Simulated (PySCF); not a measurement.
# Run report: MgH₂, single-point calculation

- system: MgH₂
- method: M06-2X/ccECP-cc-pVDZ, RKS, core potentials ccecp (PySCF 2.14.0)

The geometry comes from this level: GFN2-xTB.

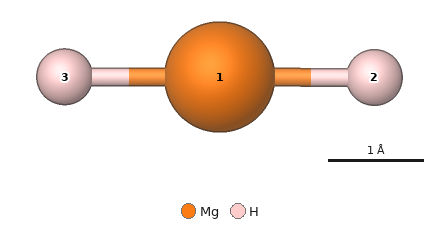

Figure 1. The input geometry (ball-and-stick view, seen on its broad side; atoms are numbered from 1 in the order of the input). Sticks mark near contacts. Bond lengths as drawn: H–Mg 1.63 Å.

**Input file (run.py)**
```python
from pyscf import gto, dft

molecule = gto.Mole()
molecule.atom = '''
Mg       0.000850       0.000480       0.000960
H       -0.017730      -0.021700       1.630720
H        0.016880       0.021220      -1.631680
'''
molecule.ecp = 'ccecp'
molecule.spin = 0
molecule.max_memory = 1860
molecule.verbose = 3
molecule.charge = 0
molecule.basis = 'ccecp-cc-pvdz'
molecule.build()

mf = dft.RKS(molecule, xc='m06-2x')
mf.conv_tol = 1e-10
mf.grids.level = 5
mf.kernel()
if not mf.converged:
    mf = mf.newton().run(mf.mo_coeff, mf.mo_occ)

energy = mf.e_tot
print('E = %.10f Eh' % energy)
```

Machine: 1 thread of Arm Neoverse V1, 24 GiB of memory available, shared host.

Run as:
```bash
OMP_NUM_THREADS=1 python run.py
```

**The program's output**
```
converged SCF energy = -1.97236970086826
E = -1.9723697009 Eh
```

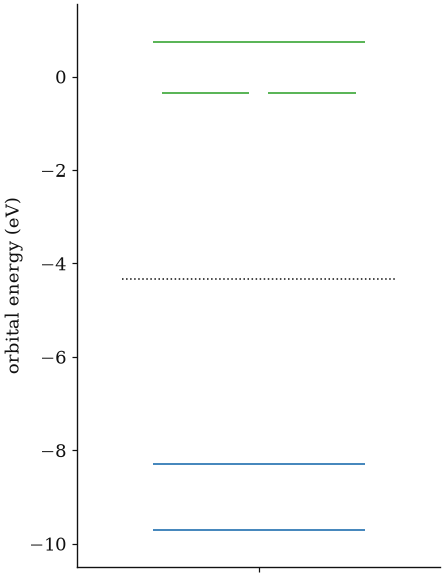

Figure 2. Orbital energies near the frontier; the dotted line parts filled from empty levels, and levels within 0.02 eV of each other stand side by side. Highest filled −8.30 eV, lowest empty −0.36 eV, 7.94 eV apart.

**Summary**

```json
{"quantity": "outcome", "value": "converged"}
{"quantity": "total energy", "value": "−1.972370 hartree"}
{"quantity": "basis functions", "value": "23"}
{"quantity": "HOMO", "value": "−8.30 eV"}
{"quantity": "LUMO", "value": "−0.36 eV"}
{"quantity": "dipole moment", "value": "0.01 D"}
{"quantity": "wall time", "value": "2.2 s"}
{"quantity": "peak memory", "value": "0.19 GiB"}
```
